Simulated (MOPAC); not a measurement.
**AM1 run of GaHCl (SMILES [Cl][GaH])**

What is the vertical ionisation energy of GaHCl at AM1? 

The calculation is run with MOPAC 23.2.5.

13 further runs of the same task are left out: 13 set aside as unsound or not needed.

## (1) The structure to begin with

GaHCl: 3 atoms, total charge 0, spin state doublet. As SMILES, `[Cl][GaH]`. The shape was relaxed beforehand at AM1.

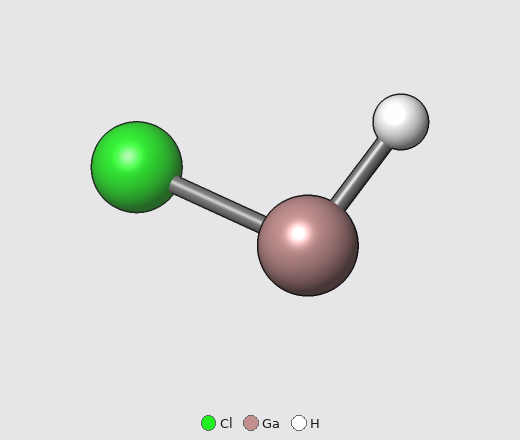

The structure, seen from a chosen angle (chlorine green, gallium pink, hydrogen white).

## (2) The harmonic vibrations at AM1

Contents of mol.mop:

```
thermo force uhf am1 aux(precision=9) threads=1
ClGaH, AM1

Cl 1.519603 1 -0.143942 1 0.783790 1
Ga -0.332992 1 -0.626292 1 -0.238749 1
H -0.971031 1 0.855442 1 -0.458881 1
```

Started as:

```sh
mopac mol.mop
```

mol.out:

```text
MOPAC v23.2.5
AM1 CALCULATION RESULTS
[...]
           Empirical Formula: H Cl Ga  =     3 atoms
      MOLECULAR POINT GROUP   :   Cs
[...]
 DIPOLE           X         Y         Z       TOTAL
 POINT-CHG.     1.229     0.518     0.000     1.334
 HYBRID         0.343    -0.190     0.000     0.392
 SUM            1.572     0.328     0.000     1.606
          GRADIENT NORM =   0.01838
[...]
          ZERO POINT ENERGY       3.490 KCAL/MOL
[...]
 FREQUENCY           327.13         Cl1 -- Ga2         +82.8% (100.7%)     99.9%
[...]
 FREQUENCY           501.67         Ga2 -- H 3         +97.5% ( 94.4%)      1.8%
[...]
 FREQUENCY          1612.25         Ga2 -- H 3        +100.0% (100.0%)     99.9%
[...]
   TEMP. (K)   PARTITION FUNCTION   H.O.F.    ENTHALPY  HEAT CAPACITY ENTROPY
                                   KCAL/MOL   CAL/MOLE    CAL/K/MOL  CAL/K/MOL
 298.00  VIB.     0.1383D+01                   384.3936     2.9169     1.9340
         ROT.     0.1370D+05                   888.2803     2.9808    21.9096
         INT.     0.1895D+05                  1272.6739     5.8977    23.8436
         TRA.     0.1058D+28                  1480.4672     4.9680    39.8950
         TOT.                      -11.379    2753.1410    10.8657    63.7385
 200.00  VIB.     0.1136D+01                   138.2083     2.0203     0.9441
         ROT.     0.7534D+04                   596.1613     2.9808    20.7209
[...]
           FORCE CONSTANT IN CARTESIAN COORDINATES (Millidynes/A)
    ATOM   CHEMICAL       X               Y               Z
   NUMBER   SYMBOL  FORCE CONSTANT  FORCE CONSTANT  FORCE CONSTANT
      1      Cl        1.631852        0.080404        0.001817
      2      Ga        1.609089        1.515281        0.008734
      3       H        0.209999        1.452747        0.001736
[...]
 * JOB ENDED NORMALLY *
[...]
```

Run time: 0.08 s. Hardware: 1 thread of Arm Neoverse N1, shared host.

## (3) The singlet cation: the energy at AM1

Contents of input.mop:

```
AM1 DISP CHARGE=1 1SCF AUX(PRECISION=6) THREADS=1
energy of ClGaH

Cl     1.519603 +1    -0.143942 +1     0.783790 +1
Ga    -0.332992 +1    -0.626292 +1    -0.238749 +1
H     -0.971031 +1     0.855442 +1    -0.458881 +1
```

Started as:

```sh
mopac input.mop
```

input.out:

```text
MOPAC v23.2.5
AM1 CALCULATION RESULTS
[...]
           Empirical Formula: H Cl Ga  =     3 atoms
      MOLECULAR POINT GROUP   :   Cs
[...]
     SCF FIELD WAS ACHIEVED
[...]
                              SUM =        218.17510 KCAL/MOL = FINAL HEAT OF FORMATION
          TOTAL ENERGY            =       -437.66558 EV
          ELECTRONIC ENERGY       =       -613.45691 EV
          CORE-CORE REPULSION     =        175.79132 EV
          COSMO AREA              =         87.74 SQUARE ANGSTROMS
          COSMO VOLUME            =         71.44 CUBIC ANGSTROMS
          IONIZATION POTENTIAL    =         17.881530 EV
          HOMO LUMO ENERGIES (EV) =        -17.882 -9.339
          NO. OF FILLED LEVELS    =          5
          MOLECULAR WEIGHT        =        106.1959         POINT GROUP:  Cs
[...]
                             CARTESIAN COORDINATES
   1   Cl        1.519603000    -0.143942000     0.783790000
   2   Ga       -0.332992000    -0.626292000    -0.238749000
   3    H       -0.971031000     0.855442000    -0.458881000
           Empirical Formula: H Cl Ga  =     3 atoms
      MOLECULAR POINT GROUP   :   Cs
[...]
              NET ATOMIC CHARGES AND DIPOLE CONTRIBUTIONS
  ATOM NO.   TYPE          CHARGE      No. of ELECS.   s-Pop       p-Pop
    1         Cl           0.118855        6.8811     1.97859     4.90255
    2         Ga           0.585638        2.4144     0.09413     2.32023
    3          H           0.295507        0.7045     0.70449
 DIPOLE           X         Y         Z       TOTAL
 POINT-CHG.    -2.790     1.538    -1.358     3.463
 HYBRID        -0.338    -0.389    -0.210     0.557
 SUM           -3.127     1.148    -1.569     3.682
[...]
 * JOB ENDED NORMALLY *
[...]
```

It took 0.04 s on 1 thread of Arm Neoverse N1, shared host.

## (4) Outcome

Level: AM1.

| quantity | value |
| --- | --- |
| run 2, AM1: heat of formation | -11.4 kcal/mol |
| run 2, AM1: lowest harmonic wavenumber | 327 cm⁻¹ |
| run 2, AM1: highest harmonic wavenumber | 1612 cm⁻¹ |
| run 2, AM1: zero-point energy | 14.6 kJ/mol |
| singlet cation: total energy | -16.08391 Eh |
| singlet cation: HOMO energy | -17.88 eV |
| singlet cation: LUMO energy | -9.34 eV |
| singlet cation: HOMO–LUMO gap | 8.54 eV |
| singlet cation: heat of formation | 218.2 kcal/mol |
| vertical ionisation energy (to the singlet cation) | 9.954 eV |

What this shows: Removing an electron at fixed nuclei costs 9.95 eV (230 kcal/mol). Only the singlet of the ionised species was computed; a triplet could lie lower. All 3 modes (run 2, AM1) are real, so the shape is a minimum at this level.
